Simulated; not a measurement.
**C4HCoN4···CN (charge −3, triplet): density, localisation and related maps**

Input file:

```
crystal:
  periodic: [false, false, false]
  atoms:
    - {symbol: Co, position_ang: [-0.012146, 2.284467, -0.245902]}
    - {symbol: H, position_ang: [-0.005410, 1.175745, 0.797277]}
    - {symbol: C, position_ang: [-0.011451, 1.953949, -2.164231]}
    - {symbol: N, position_ang: [-0.011013, 1.750428, -3.332144]}
    - {symbol: C, position_ang: [1.863139, 2.095716, -0.052227]}
    - {symbol: N, position_ang: [3.031538, 1.957407, 0.098930]}
    - {symbol: C, position_ang: [-1.885000, 2.074997, -0.050019]}
    - {symbol: N, position_ang: [-3.051619, 1.923785, 0.102515]}
    - {symbol: C, position_ang: [-0.022375, 4.180723, 0.197729]}
    - {symbol: N, position_ang: [-0.028590, 5.333448, 0.475287]}
    - {symbol: C, position_ang: [0.069699, -12.719478, 2.565248]}
    - {symbol: N, position_ang: [0.063228, -12.011198, 1.607547]}
basis:
  gaussian: {orbitals: def2-TZVPD}
total_charge: -3
magnetization: {spin_polarized: true, initial_magnetization: 2}
hamiltonian: {xc: pbe0, dispersion: d4}
scf: {omitted_lower_state_checks: [starts]}
output: {orbitals: {seedname: orbitals}}
```

Run with:

```sh
dft run in.yaml --threads 6 --pin off --events-out ev --progress --plain --max-ram 7833MiB
```

Geometry: PBE-D4/def2-SVP, loosely relaxed; the highest occupied orbital lies above zero, a sign that basis and functional describe the outermost electron poorly.

Method: UKS PBE0-D4/def2-TZVPD.

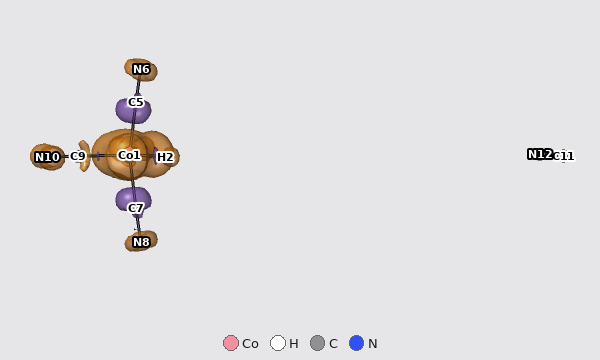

Figure 1. Isosurfaces of the spin density (α minus β) at +0.02 (orange) and −0.02 e/Å³ (purple), seen across its widest extent.

Question: Which atoms carry the spin?

Answer: The unpaired spin (2 electrons) lies mostly on Co1 (about 1.7) and H2 (about 0.1), in electrons by Hirshfeld's partition.

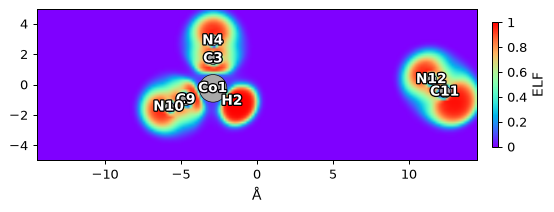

Figure 2. ELF on the plane of atoms C3, Co1 and C9. Grey discs cover the atomic cores.

Question: Describe what can be read from this map.

Answer: Atoms in the plane: Co, H, C and N.
C–N (1.19 Å): the ELF peaks at about 0.90 between the atoms (a short, multiple covalent bond).
Co–H (1.52 Å): the ELF climbs to about 1 towards the hydrogen.
C–Co (1.95 Å): the ELF peaks at about 0.95 in the valence shell of C, 0.7 Å from its nucleus, and is about 0.35 at the midpoint.
The ELF also peaks beside N10, away from the bonds: non-bonding electrons, paired or unpaired.

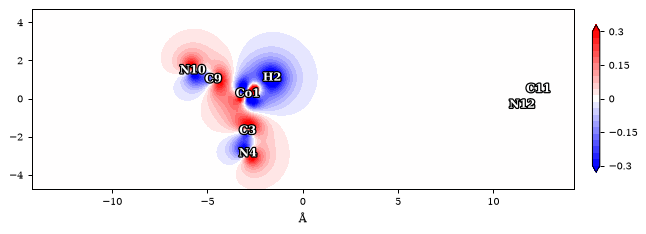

Figure 3. The HOMO (α) on the plane of atoms H2, Co1 and C9 (values in Å⁻³ᐟ²; the overall sign is arbitrary).

Question: What is the character of this orbital?

Answer: Its weight (Hirshfeld) is mainly on Co1 (about 25 %), H2 (about 25 %), N8 (about 10 %), N6 (about 10 %), C3 (about 10 %) and C9 (about 5 %). Its energy is 1.16 eV.

Run time: the PBE0-D4/def2-TZVPD single point behind this (12 atoms in its input) needed 2.3 min of wall time on 6 threads of Intel Xeon at 2.7 GHz. The host was shared, and the program was a development build.
